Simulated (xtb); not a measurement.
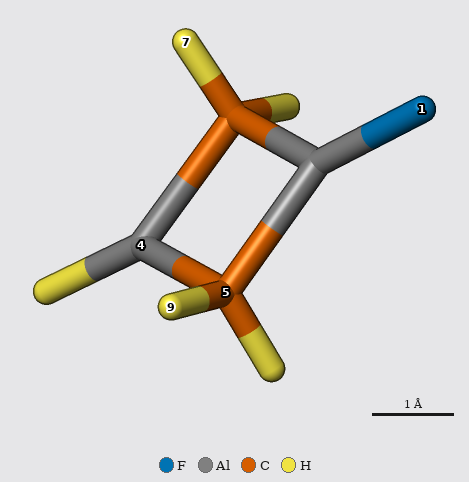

**Figure 1.** The input geometry (stick view, seen at a tilt; atoms are numbered from 1 in the order of the input). Sticks mark near contacts.

**Geometry relaxation of C2H5Al2F (part 1 of 4)**

C2H5Al2F, SMILES [F][Al]1[CH2][AlH][CH2]1, computed with GFN2-xTB (xtb 6.7.1).

The geometry: force field.

### Input (geom.xyz)
```
10

F     -1.62010    -0.19530    -2.80500
Al    -0.75780    -0.07380    -1.26870
C      0.98420    -0.62950    -0.56690
Al     0.83470     0.07120     1.29420
C     -1.00990     0.61330     0.56290
H      1.85350    -0.10580    -1.07490
H      1.16770    -1.73110    -0.56620
H      1.60990     0.14800     2.66460
H     -1.84510     0.12800     1.14260
H     -1.13400     1.72400     0.62050
```

### File xtb.inp
```
$chrg 0
$spin 0
$end
```

Machine: 1 thread of Arm Neoverse V1, 24 GiB of memory available, shared host.

Run as:
```bash
xtb geom.xyz --json --input xtb.inp --ohess --parallel 1 > xtb.out
```

### Output
```
* xtb version 6.7.1
   ID    Z sym.   atoms
    1    9 F      1
    2   13 Al     2, 4
    3    6 C      3, 5
    4    1 H      6-10

           -------------------------------------------------
          |                Calculation Setup                |
           -------------------------------------------------

          program call               : xtb geom.xyz --json --input xtb.inp --ohess --parallel 1
          coordinate file            : geom.xyz
          omp threads                :                     1

molecular fragmentation (1/2 indicates fragments):
1111111211
# atoms in fragment 1/2:     9     1
 fragment masses (1/2) :      101.01        1.01
CMA distance (Bohr)    :   7.013
constraining FC (au)   :  0.0500

           -------------------------------------------------
          |                 G F N 2 - x T B                 |
           -------------------------------------------------

      * Hamiltonian:
        H0-scaling (s, p, d)           1.850000    2.230000    2.230000
        zeta-weighting                 0.500000
      * Dispersion:
        s8                             2.700000
        a1                             0.520000
        a2                             5.000000
        s9                             5.000000
      * Repulsion:
        kExp                           1.500000    1.000000
        rExp                           1.000000
      * Coulomb:
        alpha                          2.000000
        third order                    shell-resolved
        anisotropic                    true
        a3                             3.000000
        a5                             4.000000
        cn-shift                       1.200000
        cn-exp                         4.000000
        max-rad                        5.000000

          ...................................................
          :                      SETUP                      :
          :.................................................:
          :  # basis functions                  37          :
          :  # atomic orbitals                  35          :
          :  # shells                           17          :
          :  # electrons                        26          :
          :  max. iterations                   250          :
          :  Hamiltonian                  GFN2-xTB          :
          :  restarted?                      false          :
          :  GBSA solvation                  false          :
          :  PC potential                    false          :
          :  electronic temp.          300.0000000     K    :
          :  accuracy                    1.0000000          :
          :  -> integral cutoff          0.2500000E+02      :
          :  -> integral neglect         0.1000000E-07      :
          :  -> SCF convergence          0.1000000E-05 Eh   :
          :  -> wf. convergence          0.1000000E-03 e    :
          :  Broyden damping             0.4000000          :
          :  net charge                          0          :
          :  unpaired electrons                  0          :
          ...................................................

 iter      E             dE          RMSdq      gap      omega  full diag
   1    -13.6645108 -0.136645E+02  0.234E+01    3.14       0.0  T
   2    -13.7597464 -0.952356E-01  0.142E+01    1.98       1.0  T
   3    -13.7377566  0.219897E-01  0.524E+00    1.97       1.0  T
   4    -13.7702685 -0.325119E-01  0.163E+00    1.87       1.0  T
   5    -13.7683137  0.195482E-02  0.225E+00    2.00       1.0  T
   6    -13.7724029 -0.408915E-02  0.636E-01    2.01       1.0  T
   7    -13.7731249 -0.721989E-03  0.249E-01    1.97       1.0  T
   8    -13.7731859 -0.610125E-04  0.123E-01    1.97       1.0  T
   9    -13.7732042 -0.183162E-04  0.632E-02    1.98       1.0  T
  10    -13.7732118 -0.763461E-05  0.291E-02    1.98       1.1  T
  11    -13.7732127 -0.840751E-06  0.128E-02    1.98       2.5  T
  12    -13.7732129 -0.256826E-06  0.213E-03    1.98      14.9  T
  13    -13.7732129 -0.333544E-08  0.206E-03    1.98      15.3  T
  14    -13.7732129 -0.124840E-08  0.637E-04    1.98      49.6  T
  15    -13.7732129 -0.659879E-09  0.439E-04    1.98      72.0  T

   *** convergence criteria satisfied after 15 iterations ***

         #    Occupation            Energy/Eh            Energy/eV
      -------------------------------------------------------------
         1        2.0000           -0.7848658             -21.3573
       ...           ...                  ...                  ...
         7        2.0000           -0.4824192             -13.1273
         8        2.0000           -0.4527434             -12.3198
         9        2.0000           -0.4484450             -12.2028
        10        2.0000           -0.4353770             -11.8472
        11        2.0000           -0.3965065             -10.7895
        12        2.0000           -0.3444094              -9.3719
        13        2.0000           -0.3381024              -9.2002 (HOMO)
        14                         -0.2654378              -7.2229 (LUMO)
        15                         -0.2134761              -5.8090
        16                         -0.2033071              -5.5323
        17                         -0.1943380              -5.2882
        18                         -0.1651077              -4.4928
       ...                                ...                  ...
        35                          1.2158315              33.0845
      -------------------------------------------------------------
                  HL-Gap            0.0726647 Eh            1.9773 eV
             Fermi-level           -0.3017701 Eh           -8.2116 eV

 SCC (total)                   0 d,  0 h,  0 min,  0.007 sec
 SCC setup                      ...        0 min,  0.000 sec (  1.024%)
 Dispersion                     ...        0 min,  0.000 sec (  0.641%)
 classical contributions        ...        0 min,  0.000 sec (  1.565%)
 integral evaluation            ...        0 min,  0.001 sec ( 11.912%)
 iterations                     ...        0 min,  0.004 sec ( 62.288%)
 molecular gradient             ...        0 min,  0.002 sec ( 21.465%)
 printout                       ...        0 min,  0.000 sec (  0.912%)

         :::::::::::::::::::::::::::::::::::::::::::::::::::::
         ::                     SUMMARY                     ::
         :::::::::::::::::::::::::::::::::::::::::::::::::::::
         :: total energy             -13.672028128149 Eh    ::
         :: gradient norm              0.102529342370 Eh/a0 ::
         :: HOMO-LUMO gap              1.977305813384 eV    ::
         ::.................................................::
         :: SCC energy               -13.773207765511 Eh    ::
         :: -> isotropic ES            0.065408056726 Eh    ::
         :: -> anisotropic ES          0.008251070151 Eh    ::
         :: -> anisotropic XC         -0.008281573750 Eh    ::
         :: -> dispersion             -0.005021027929 Eh    ::
         :: repulsion energy           0.101179637361 Eh    ::
         :: add. restraining           0.000000000000 Eh    ::
         :: total charge              -0.000000000000 e     ::
         :::::::::::::::::::::::::::::::::::::::::::::::::::::

      -----------------------------------------------------------
     |                   =====================                   |
     |                        A N C O P T                        |
     |                   =====================                   |
     |               Approximate Normal Coordinate               |
     |                Rational Function Optimizer                |
      -----------------------------------------------------------

          ...................................................
          :                      SETUP                      :
          :.................................................:
          :   optimization level            normal          :
          :   max. optcycles                   200          :
          :   ANC micro-cycles                  20          :
          :   degrees of freedom                24          :
          :.................................................:
          :   RF solver                   davidson          :
          :   write xtbopt.log                true          :
          :   linear?                        false          :
          :   energy convergence         0.5000000E-05 Eh   :
          :   grad. convergence          0.1000000E-02 Eh/α :
          :   maximum RF displ.          1.0000000          :
          :   Hlow (freq-cutoff)         0.1000000E-01      :
          :   Hmax (freq-cutoff)         5.0000000          :
          :   S6 in model hess.         20.0000000          :
          ...................................................

generating ANC from exact Hessian ...
Using Lindh-Hessian (1995)
 Shifting diagonal of input Hessian by    9.6010233699640058E-003
 Lowest  eigenvalues of input Hessian
    0.000000    0.000000    0.000000    0.000000    0.000000    0.000000
    0.010000    0.012188    0.015665    0.018272    0.018371    0.024598
    0.026551    0.033168    0.037302    0.038882    0.058242    0.073772
 Highest eigenvalues
    0.526445    0.781992    0.816953    0.928460    0.931089    1.110351

........................................................................
.............................. CYCLE    1 ..............................
........................................................................

 iter      E             dE          RMSdq      gap      omega  full diag
   1    -13.7732129 -0.137732E+02  0.426E-05    1.98       0.0  T
   2    -13.7732129 -0.955680E-12  0.254E-05    1.98    1245.8  T
   3    -13.7732129 -0.208011E-11  0.248E-05    1.98    1276.1  T
     SCC iter.                  ...        0 min,  0.001 sec
     gradient                   ...        0 min,  0.002 sec
 * total energy  :   -13.6720281 Eh     change       -0.4036096E-09 Eh
   gradient norm :     0.1025289 Eh/α   predicted     0.0000000E+00 (-100.00%)
   displ. norm   :     0.7891506 α      lambda       -0.5102061E-01
   maximum displ.:     0.7615128 α      in ANC's #4, #5, #3, ...

........................................................................
.............................. CYCLE    2 ..............................
........................................................................

 iter      E             dE          RMSdq      gap      omega  full diag
   1    -13.8129650 -0.138130E+02  0.356E+00    2.42       0.0  T
   2    -13.8146743 -0.170929E-02  0.228E+00    2.55       1.0  T
   3    -13.8131262  0.154811E-02  0.119E+00    2.56       1.0  T
   4    -13.8146719 -0.154570E-02  0.526E-01    2.58       1.0  T
   5    -13.8150090 -0.337153E-03  0.133E-01    2.60       1.0  T
   6    -13.8150025  0.656035E-05  0.125E-01    2.59       1.0  T
   7    -13.8150189 -0.164401E-04  0.653E-02    2.59       1.0  T
   8    -13.8150232 -0.427844E-05  0.141E-02    2.60       2.2  T
   9    -13.8150234 -0.162228E-06  0.580E-03    2.59       5.4  T
  10    -13.8150234 -0.847896E-07  0.280E-03    2.60      11.3  T
  11    -13.8150235 -0.103532E-07  0.135E-03    2.60      23.4  T
  12    -13.8150235 -0.186215E-10  0.719E-04    2.60      44.0  T
  13    -13.8150235 -0.803315E-09  0.781E-05    2.60     404.7  T
     SCC iter.                  ...        0 min,  0.003 sec
     gradient                   ...        0 min,  0.002 sec
 * total energy  :   -13.7061759 Eh     change       -0.3414776E-01 Eh
   gradient norm :     0.0454396 Eh/α   predicted    -0.4139708E-01 (  21.23%)
   displ. norm   :     0.4604363 α      lambda       -0.1285784E-01
   maximum displ.:     0.4248943 α      in ANC's #4, #15, #3, ...

........................................................................
.............................. CYCLE    3 ..............................
........................................................................

 iter      E             dE          RMSdq      gap      omega  full diag
   1    -13.8311042 -0.138311E+02  0.188E+00    2.72       0.0  T
   2    -13.8314405 -0.336273E-03  0.129E+00    2.72       1.0  T
   3    -13.8307866  0.653887E-03  0.711E-01    2.77       1.0  T
   4    -13.8315057 -0.719152E-03  0.261E-01    2.73       1.0  T
   5    -13.8315881 -0.824034E-04  0.779E-02    2.74       1.0  T
   6    -13.8315891 -0.921262E-06  0.580E-02    2.75       1.0  T
   7    -13.8315921 -0.301206E-05  0.334E-02    2.74       1.0  T
   8    -13.8315930 -0.910544E-06  0.138E-02    2.75       2.3  T
   9    -13.8315934 -0.387192E-06  0.629E-03    2.75       5.0  T
  10    -13.8315934 -0.438084E-07  0.145E-03    2.75      21.9  T
  11    -13.8315934 -0.128485E-08  0.751E-04    2.75      42.1  T
  12    -13.8315934 -0.272708E-09  0.145E-04    2.75     218.1  T
     SCC iter.                  ...        0 min,  0.003 sec
     gradient                   ...        0 min,  0.002 sec
 * total energy  :   -13.7147087 Eh     change       -0.8532839E-02 Eh
   gradient norm :     0.0258579 Eh/α   predicted    -0.7791853E-02 (  -8.68%)
   displ. norm   :     0.2895055 α      lambda       -0.3406974E-02
   maximum displ.:     0.2314009 α      in ANC's #4, #2, #5, ...

........................................................................
.............................. CYCLE    4 ..............................
........................................................................

 iter      E             dE          RMSdq      gap      omega  full diag
   1    -13.8336200 -0.138336E+02  0.132E+00    2.78       0.0  T
   2    -13.8341436 -0.523626E-03  0.879E-01    2.76       1.0  T
   3    -13.8339926  0.151050E-03  0.517E-01    2.78       1.0  T
   4    -13.8341077 -0.115127E-03  0.312E-01    2.75       1.0  T
   5    -13.8342093 -0.101560E-03  0.622E-02    2.76       1.0  T
   6    -13.8342148 -0.550819E-05  0.445E-02    2.77       1.0  T
   7    -13.8342185 -0.366304E-05  0.246E-02    2.77       1.3  T
   8    -13.8342188 -0.337549E-06  0.128E-02    2.77       2.5  T
   9    -13.8342190 -0.163696E-06  0.678E-03    2.77       4.7  T
  10    -13.8342190 -0.418871E-07  0.934E-04    2.77      33.9  T
  11    -13.8342190 -0.696918E-10  0.332E-04    2.77      95.2  T
     SCC iter.                  ...        0 min,  0.003 sec
     gradient                   ...        0 min,  0.002 sec
 * total energy  :   -13.7160790 Eh     change       -0.1370301E-02 Eh
   gradient norm :     0.0103575 Eh/α   predicted    -0.1846260E-02 (  34.73%)
   displ. norm   :     0.1981206 α      lambda       -0.1223027E-02
   maximum displ.:     0.1398330 α      in ANC's #2, #4, #10, ...

........................................................................
.............................. CYCLE    5 ..............................
........................................................................
```

Run time: the xtb run behind this (10 atoms in its input) took 0.38 s of wall time on one thread of Arm Neoverse V1. The machine was shared with other jobs, which can slow a run.
